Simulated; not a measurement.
**Single-point calculation of ZrV**

- system: ZrV (8 atoms in the cell)
- method: DFT PBE, scalar-relativistic, plane waves, PAW, spin-polarised

The structure was made by swapping elements on the sites of another compound; it need not be a known phase. It belongs to a series of runs on one base structure; here: caesium chloride type (Pm-3m, No. 221); cell x4. Figures and captions count atoms from 1; the log counts them from 0 in places.

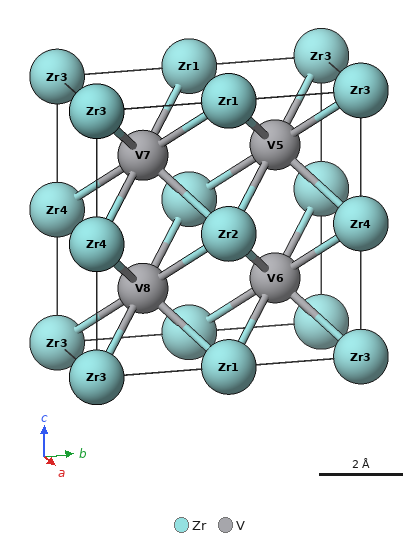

**Figure 1.** The structure as given in the input (ball-and-stick view of the cell of the calculation, seen slightly off an axis; atoms are numbered from 1 in the order of the input). Near neighbours in the crystal (not all of them lie inside the picture): Zr has 8 V at 2.90 Å; V has 8 Zr at 2.90 Å.

## Input
```yaml
crystal:
  lattice:
    - [0.0, -3.3434959332, 0.0]
    - [-6.6869918663, 0.0, 0.0]
    - [0.0, 0.0, -6.6869918663]
  atoms:
    - { symbol: Zr, position: [1.0, 0.5, 1.0], spin: 0.17 }
    - { symbol: Zr, position: [1.0, 0.5, 0.5], spin: 0.17 }
    - { symbol: Zr, position: [1.0, 1.0, 1.0], spin: 0.17 }
    - { symbol: Zr, position: [1.0, 0.0, 0.5], spin: 0.17 }
    - { symbol: V, position: [0.5, 0.75, 0.75], spin: 1.83 }
    - { symbol: V, position: [0.5, 0.75, 0.25], spin: 1.83 }
    - { symbol: V, position: [0.5, 0.25, 0.75], spin: 1.83 }
    - { symbol: V, position: [0.5, 0.25, 0.25], spin: 1.83 }
basis:
  ecutwfc: 420
kpoints:
  mp_grid: { grid: [8, 4, 4] }
hamiltonian:
  xc: pbe
scf:
  occupations: { method: gaussian, width: 0.1 }
output:
  forces: true
  stress: true
  eigenvalues: true
  populations: true
magnetization:
  spin_polarized: true
```

Run as:
```bash
dft run input.yaml --threads 1 --pin off --max-ram 2560MiB --backend cpu --events-out ev --progress --plain --runs-dir out
```

## Log
```
Engine: dft, aarch64-unknown-linux-gnu
Pseudopotentials: kind: paw
Pseudopotential: Zr, paw, valence charge 12, recommended cutoff 420 eV (normal), Zr.paw
Pseudopotential: V, paw, valence charge 13, recommended cutoff 420 eV (normal), V.paw
Functional definition: PBE
  parameter kappa = 0.804
  parameter beta = 0.06672455060314922
  exchange = pbe_x(kappa = kappa, mu = beta*pi^2/3)
  correlation = pbe_c(beta = beta)
Crystal: 8 atoms, lattice volume = 149.507 Å³
Basis set: ecut = 420 eV, 2875 PW (Γ), exchange–correlation on 48×90×90 points (8 copies of the dense FFT grid, shifted against one another)
Bands: 65, of which v1, the nominal top of the filled ones, is band 50 counted from 1 (49 counted from 0)
Symmetry: 64 space group operations
Space group: Pm-3m (ITA 221), of the structure as read, at distance tolerance 5.3e-5 Å
Magnetic group: BNS 221.92 (UNI 1594), of the structure as read, at distance tolerance 5.3e-5 Å
k-points: 30 of 128
Non-local potential: Zr, projectors of the file, l = 0: 3, l = 1: 2, l = 2: 2, l = 3: 2
Non-local potential: V, projectors of the file, l = 0: 3, l = 1: 2, l = 2: 3, l = 3: 1
PAW form: soft (Blöchl's): semilocal exchange-correlation on the pseudo side does not see the compensation charge
PAW one-centre angular grid: Zr, 590 points (default); XC on 64 Gauss nodes
PAW one-centre angular grid: V, 590 points (default); XC on 64 Gauss nodes
Initial density: superposition of atomic densities (chi_scale 0.1, normalization cell)
Starting moments: Σ|m| = 8 μB on 8 of 8 sites
Initial wavefunctions: pseudopotential atomic-orbital guess
Functional: x = pbe(κ = 0.804, μ = 0.2195149727645171), c = pbe(β = 0.06672455060314922)
SCF iter   1: F=—  HF=-28384.797967 eV  |F-HF|=—  |Δ(HF+E_count)|=         —  Δρ=5.36e-2 (↑5.36e-2 ↓1.49e-2)  dr2=3.88e0  dr2_m=1.28e0  M=5.975 μB ∫|m|=5.995 μB  β_m=0.30  ethr=3.10e-3  ⟨swp⟩=4.3  Hψ=11951  notcnv=0
Mixer restart at iter 1: flushing history
preconditioner: auto → Kerker (q_TF=auto, 2.551 Å⁻¹)  [metal: Δε(μ)=0.029 eV  Ē_g=3.383 eV  σ=0.100 eV  W_gap=0.16  n_scr=38 (ndim 8)  ℏωp=18.2 eV  f_vac=0.000  D(μ)=15.15/eV (n_scr^D=192)]
spin=Collinear: Kerker preconditioning applied to the charge; magnetization (m = ρ↑ − ρ↓) channel mixes plain (no charge-response kernel on spin).
SCF iter   2: F=—  HF=-28382.788467 eV  |F-HF|=—  |Δ(HF+E_count)|=    2.01e0  Δρ=2.26e-2 (↑2.26e-2 ↓1.12e-2)  dr2=1.09e0  dr2_m=2.22e-1  M=6.940 μB ∫|m|=6.962 μB  β_m=0.39  ethr=3.10e-3  ⟨swp⟩=2.0  Hψ=5651  notcnv=0  defer=294
SCF iter   3: F=—  HF=-28382.846338 eV  |F-HF|=—  |Δ(HF+E_count)|=   5.79e-2  Δρ=1.19e-2 (↑1.19e-2 ↓7.04e-3)  dr2=5.60e-1  dr2_m=4.12e-2  M=7.704 μB ∫|m|=7.728 μB  β_m=0.70  ethr=1.09e-3  ⟨swp⟩=2.5  Hψ=5743  notcnv=0  defer=302
SCF iter   4: F=—  HF=-28383.523445 eV  |F-HF|=—  |Δ(HF+E_count)|=   6.77e-1  Δρ=4.81e-3 (↑4.81e-3 ↓3.10e-3)  dr2=3.64e-2  dr2_m=1.73e-2  M=8.337 μB ∫|m|=8.364 μB  β_m=0.80  ethr=5.60e-4  ⟨swp⟩=2.5  Hψ=5694  notcnv=0  defer=302
SCF iter   5: F=—  HF=-28383.546507 eV  |F-HF|=—  |Δ(HF+E_count)|=   2.31e-2  Δρ=1.22e-3 (↑1.22e-3 ↓9.76e-4)  dr2=4.27e-4  dr2_m=1.44e-3  M=8.504 μB ∫|m|=8.536 μB  β_m=0.90  ethr=3.64e-5  ⟨swp⟩=2.3  Hψ=5820  notcnv=0  defer=263
SCF iter   6: F=—  HF=-28383.547693 eV  |F-HF|=—  |Δ(HF+E_count)|=   1.19e-3  Δρ=5.23e-4 (↑4.64e-4 ↓5.23e-4)  dr2=5.13e-5  dr2_m=3.17e-4  M=8.536 μB ∫|m|=8.571 μB  β_m=0.95  ethr=4.27e-7  ⟨swp⟩=2.0  Hψ=7032  notcnv=0  defer=253
SCF iter   7: F=—  HF=-28383.547690 eV  |F-HF|=—  |Δ(HF+E_count)|=   2.40e-6  Δρ=5.27e-4 (↑5.27e-4 ↓1.09e-4)  dr2=3.96e-4  dr2_m=1.23e-4  M=8.561 μB ∫|m|=8.598 μB  β_m=0.98  ethr=5.13e-8  ⟨swp⟩=2.4  Hψ=7135  notcnv=0  defer=253
SCF iter   8: F=—  HF=-28383.547761 eV  |F-HF|=—  |Δ(HF+E_count)|=   7.07e-5  Δρ=5.51e-5 (↑2.01e-5 ↓5.51e-5)  dr2=5.00e-6  dr2_m=1.39e-6  M=8.561 μB ∫|m|=8.598 μB  β_m=0.99  ethr=5.13e-8  ⟨swp⟩=2.1  Hψ=6981  notcnv=0  defer=255
SCF iter   9: F=—  HF=-28383.547765 eV  |F-HF|=—  |Δ(HF+E_count)|=   3.46e-6  Δρ=1.20e-5 (↑1.20e-5 ↓6.67e-6)  dr2=8.60e-8  dr2_m=1.10e-7  M=8.564 μB ∫|m|=8.601 μB  β_m=0.99  ethr=5.00e-9  ⟨swp⟩=2.0  Hψ=5007  notcnv=0  defer=255
SCF iter  10: F=—  HF=-28383.547765 eV  |F-HF|=—  |Δ(HF+E_count)|=   4.02e-8  Δρ=1.29e-6 (↑1.29e-6 ↓6.65e-7)  dr2=1.65e-9  dr2_m=9.83e-10  M=8.564 μB ∫|m|=8.601 μB  β_m=1.00  ethr=8.60e-11  ⟨swp⟩=2.0  Hψ=4793  notcnv=0  defer=255
SCF iter  11: F=-28383.547765 eV  HF=-28383.547765 eV  |F-HF|=1.82e-9  |Δ(HF+E_count)|=  3.86e-10  Δρ=6.77e-7 (↑6.77e-7 ↓2.91e-7)  dr2=2.06e-9  dr2_m=6.91e-11  M=8.564 μB ∫|m|=8.601 μB  ethr=1.65e-12  ⟨swp⟩=6.5  Hψ=13749  notcnv=0
SCF 1 converged in 11 iterations: F = -28383.547765 eV  dr2 = 2.06e-9
  greatest PAW one-centre occupation: 1.000 electrons in one spin orbital (limit 2), on the V atom at site 7 (counted from 0), in its partial waves of l = 0
```

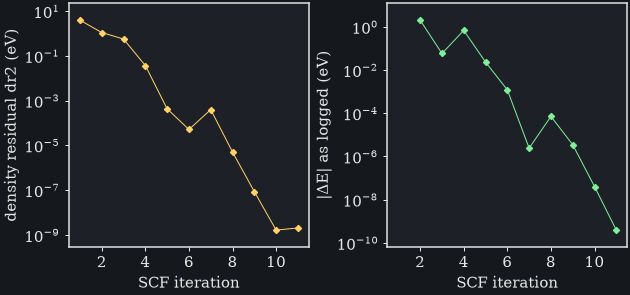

**Figure 2.** Convergence of the self-consistent field: density residual dr2 and size of the energy change against the SCF iteration. The residual comes down, with one marked jump up, by a factor of about 8, at step 7.

```
WARN: an SCF from ferrimagnetic starting moments (0.17, 0.17, 0.17, 0.17, 1.83, -1.83, -1.83, 1.83 Bohr magnetons, atom by atom) was not made, by what the run has read of turns of its moments that order reads lower: the deck asks for what bars it, or types moments that do (magnetization.spin_polarized, in the input reference, names some of the keys), or the run goes by scf.lower_state_search: light, the default, which as a rule tries one only behind a close that has lost an order of both signs, or on which an open d or half-filled 4f shell of a PAW file has lost a moment that was set nearer to Hund's than to what is left; or, under a Hubbard U, one that names an f shell that the input leaves bare beside given moments, or a larger moment for a shell of low spin that is given one. standard, with a start from the atoms, tries one behind each close (in a relaxation, ahead of its steps or at their end). To set out from that order, type those moments (crystal.atoms[].spin; where shells were raised to Hund's moment, beside crystal.symmetry.detect: false) under scf.lower_state_search: light. The bands of the close that named these starting moments, or of the one ahead of a search that led to it (under cold or Methfessel-Paxton smearing those of the Gaussian ahead of it) read a cost of -197.72 meV for the turn to them, carried on from a small turn (-197.72 by the pairs of d shells alone)
SCF converged after 11 iterations
Magnetization: 8.5641 μB (54.2821 up, 45.7179 down)
Absolute magnetization: 8.6000 μB (∫|ρ↑−ρ↓|, with the PAW one-centre terms)
Spin contamination: 0.1545 ħ² per cell (⟨S²⟩ above its minimum at these occupations)
Per-site moments (μB) at R_I (Å): [(0.1462308282587613, 1.19441537142357), (0.1462308282587613, 1.19441537142357), (0.14623082825876102, 1.19441537142357), (0.146230828258761, 1.19441537142357), (1.6158561489421401, 1.19441537142357), (1.6158561489421401, 1.19441537142357), (1.61585614894214, 1.19441537142357), (1.61585614894214, 1.19441537142357)]
Free energy (F): -28383.547765 eV
Harris-Foulkes:  -28383.547765 eV  (|F-HF|=1.82e-9)
Internal energy: -28383.500707 eV  (E = F + TS)
E sigma→0 (E₀):  -28383.524236 eV
Entropy (-TS):   -0.047058 eV (-5.882 meV/atom)
Fermi energy:    14.506575 eV
--- Per-component energies (eV) ---
  E_band       = -1027.637246
  E_kinetic    = 2672.987888
  E_local      = -6617.338107  (includes V_loc(G=0)·N_el)
  E_nonlocal   = 148.562884
  E_hartree    = 2654.733084
  E_xc         = -1165.708075
  E_vxc        = -1421.457580  (∫ρ·V_xc dr)
  E_paw        = -16272.150716  (= ΣΔE_a)
  E_vpaw       = -1119.862671  (= ΣTr[D̂ρ^β])
  E_aug_tail   = 0.001251  (compensation charges beyond the density's cutoff)
  E_ewald      = -9804.588915
  E_smearing   = -0.047058  (= −TS)
  E_closure    = 0.000000  (closes the sum)
  Σ components = -28383.547765   (vs F -28383.547765, Δ=0.00e0)
--- Forces (eV/Å), atoms counted from 1 ---
  atom   1  Zr    -0.00000000     0.00000000     0.00000000
  atom   2  Zr    -0.00000000     0.00000000    -0.00000000
  atom   3  Zr    -0.00000000     0.00000000     0.00000000
  atom   4  Zr    -0.00000000     0.00000000    -0.00000000
  atom   5  V      0.00000000     0.00000000     0.00000000
  atom   6  V      0.00000000    -0.00000000     0.00000000
  atom   7  V      0.00000000    -0.00000000     0.00000000
  atom   8  V      0.00000000     0.00000000     0.00000000
  max |Σ_I F_I| component: 1.11e-26 eV/Å
--- Stress (GPa, compression-positive) ---
       -0.355246      -0.000000      -0.000000
        0.000000      -0.355245       0.000000
       -0.000000       0.000000      -0.355246
  P = ⅓ Tr σ = -0.3552 GPa (-3.552 kbar)
--- Band table (eV; the first three rows and the last of 60) ---
  k-point 0 ↑: bands = ["-49.8508", "-49.8470", "-49.8470", "-49.8433", "-33.6958", "-33.6699", "-33.6699", "-33.6383", "-23.7370", "-23.7370", "-23.7298", "-23.7298", "-23.6870", "-23.6870", "-23.6870", "-23.6801", "-23.6801", "-23.6801", "-23.6801", "-23.6750", "-11.9918", "-11.9918", "-11.9160", "-11.9160", "-11.5987", "-11.5987", "-11.5987", "-11.5785", "-11.5785", "-11.5785", "-11.5785", "-11.5398", "8.3696", "10.9845", "11.4729", "11.4729", "11.5808", "11.6870", "11.6870", "11.9591", "11.9591", "13.1439", "13.1439", "13.6608", "13.6608", "14.2431", "14.2431", "14.4100", "14.4100", "14.4100", "14.4194", "14.4194", "14.4194", "14.4194", "15.0087", "15.0087", "15.7710", "15.7710", "15.9742", "15.9742", "15.9742", "15.9742", "16.0409", "16.1791", "16.5107"]
  k-point 1 ↑: bands = ["-49.8503", "-49.8475", "-49.8464", "-49.8439", "-33.6920", "-33.6737", "-33.6653", "-33.6430", "-23.7359", "-23.7309", "-23.7287", "-23.7236", "-23.6934", "-23.6885", "-23.6860", "-23.6860", "-23.6811", "-23.6811", "-23.6793", "-23.6758", "-11.9808", "-11.9360", "-11.9271", "-11.8679", "-11.6581", "-11.6293", "-11.5957", "-11.5957", "-11.5814", "-11.5814", "-11.5728", "-11.5455", "8.6538", "10.5493", "11.1517", "11.6105", "11.6402", "11.8385", "11.8676", "11.9015", "12.3805", "12.9816", "13.2970", "13.2988", "13.5979", "13.8971", "14.1892", "14.3813", "14.3813", "14.3879", "14.3879", "14.4277", "14.4837", "14.8245", "14.9028", "15.0310", "15.1391", "15.1641", "15.9960", "16.1172", "16.3250", "16.3250", "16.7004", "16.7130", "16.7787"]
  k-point 2 ↑: bands = ["-49.8489", "-49.8489", "-49.8451", "-49.8451", "-33.6828", "-33.6828", "-33.6541", "-33.6541", "-23.7334", "-23.7334", "-23.7086", "-23.7086", "-23.7085", "-23.7085", "-23.6836", "-23.6836", "-23.6836", "-23.6836", "-23.6776", "-23.6776", "-11.9540", "-11.9540", "-11.7988", "-11.7988", "-11.7499", "-11.7499", "-11.5886", "-11.5886", "-11.5886", "-11.5886", "-11.5592", "-11.5592", "9.4417", "9.4417", "11.5637", "11.5637", "11.7264", "11.7264", "12.2556", "12.2556", "12.2829", "12.2829", "13.7086", "13.7086", "13.7427", "13.7427", "13.9407", "13.9407", "14.2146", "14.2146", "14.3584", "14.3584", "14.3584", "14.3584", "14.6778", "14.6778", "15.9964", "15.9964", "16.0555", "16.0555", "16.1012", "16.1012", "17.0762", "17.0762", "17.1296"]
  k-point 29 ↓: bands = ["-48.3573", "-48.3573", "-48.3573", "-48.3573", "-33.5537", "-33.5537", "-33.5537", "-33.5537", "-22.2591", "-22.2591", "-22.2591", "-22.2591", "-22.2305", "-22.2305", "-22.2305", "-22.2305", "-22.2270", "-22.2270", "-22.2270", "-22.2270", "-11.8363", "-11.8363", "-11.8363", "-11.8363", "-11.6490", "-11.6490", "-11.6490", "-11.6490", "-11.6392", "-11.6392", "-11.6392", "-11.6392", "12.5756", "12.5756", "12.5756", "12.5756", "13.3426", "13.3426", "13.3426", "13.3426", "13.6371", "13.6371", "13.6371", "13.6371", "14.4177", "14.4177", "14.4177", "14.4177", "14.4425", "14.4425", "14.4425", "14.4425", "15.1161", "15.1161", "15.1161", "15.1161", "17.1341", "17.1341", "17.1341", "17.1341", "17.1900", "17.1900", "17.1900", "17.1900", "17.7104"]
--- Löwdin populations: 8 sites ---
  site symbol       q [e]    m [muB]
     0     Zr     12.1652     0.1992
     1     Zr     12.1652     0.1992
     2     Zr     12.1652     0.1992
     3     Zr     12.1652     0.1992
     4      V     12.6344     1.8757
     5      V     12.6344     1.8757
     6      V     12.6344     1.8757
     7      V     12.6344     1.8757
  spilling = 0.008014 (of n_electrons = 100.000000)
```

## File populations.tsv
```
# site	symbol	l	j	q_up	q_dn
# orbitals = lowdin
# n_electrons = 100.000000
# spilling = 0.008014
0	Zr	0_4S	-	0.972766	0.971503
0	Zr	0_5S	-	0.437605	0.417612
0	Zr	1_4P	-	2.993300	2.980989
0	Zr	2_4D	-	1.778537	1.612904
1	Zr	0_4S	-	0.972766	0.971503
1	Zr	0_5S	-	0.437605	0.417612
1	Zr	1_4P	-	2.993300	2.980989
1	Zr	2_4D	-	1.778537	1.612904
2	Zr	0_4S	-	0.972766	0.971503
2	Zr	0_5S	-	0.437605	0.417612
2	Zr	1_4P	-	2.993300	2.980989
2	Zr	2_4D	-	1.778537	1.612904
3	Zr	0_4S	-	0.972766	0.971503
3	Zr	0_5S	-	0.437605	0.417612
3	Zr	1_4P	-	2.993300	2.980989
3	Zr	2_4D	-	1.778537	1.612904
4	V	0_3S	-	0.991829	0.991987
4	V	0_4S	-	0.409853	0.353411
4	V	1_3P	-	2.992901	2.991247
4	V	2_3D	-	2.860484	1.042719
5	V	0_3S	-	0.991829	0.991987
5	V	0_4S	-	0.409853	0.353411
5	V	1_3P	-	2.992901	2.991247
5	V	2_3D	-	2.860484	1.042719
6	V	0_3S	-	0.991829	0.991987
6	V	0_4S	-	0.409853	0.353411
6	V	1_3P	-	2.992901	2.991247
6	V	2_3D	-	2.860484	1.042719
7	V	0_3S	-	0.991829	0.991987
7	V	0_4S	-	0.409853	0.353411
7	V	1_3P	-	2.992901	2.991247
7	V	2_3D	-	2.860484	1.042719
```

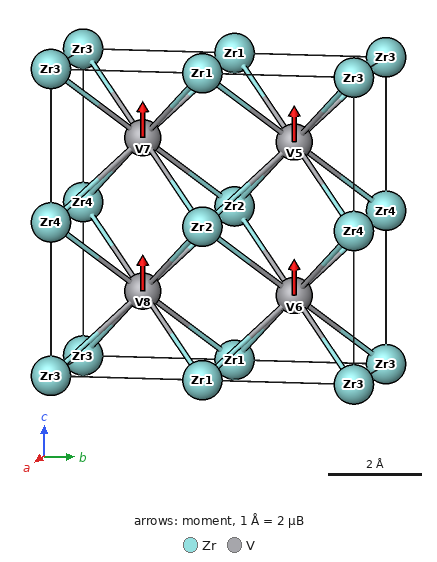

**Figure 3.** Magnetic moments of the sites as red arrows (ball-and-stick view of the cell of the calculation, seen slightly off an axis; atoms are numbered from 1 in the order of the input); small moments hardly show. The run is collinear, so the axis drawn is arbitrary. Site moments: all 4 V atoms (1.62 μB); all 4 Zr atoms (0.15 μB). They are counted near the atoms and needn't add up to the moment of the cell.

## Results in brief

```json
{"quantity": "outcome", "value": "converged"}
{"quantity": "space group (tolerance 0.01 Å)", "value": "Pm-3m (221)"}
{"quantity": "electrons treated", "value": "100"}
{"quantity": "free energy", "value": "−28383.5478 eV"}
{"quantity": "Fermi energy", "value": "14.507 eV"}
{"quantity": "gap on the k-point mesh", "value": "none (metallic)"}
{"quantity": "net moment of the cell", "value": "8.56 μB"}
{"quantity": "integrated absolute moment", "value": "8.60 μB"}
{"quantity": "pressure", "value": "−0.36 GPa"}
{"quantity": "largest force (length of the vector)", "value": "under 0.001 eV/Å"}
{"quantity": "hardware", "value": "1 thread of Arm Neoverse N1, 80 GiB of memory available, shared host"}
{"quantity": "wall time", "value": "99 s"}
{"quantity": "peak memory", "value": "0.74 GiB"}
```

## Notes

The electronic state found may not be the lowest one. Warnings of the run: another magnetic order may lie lower.
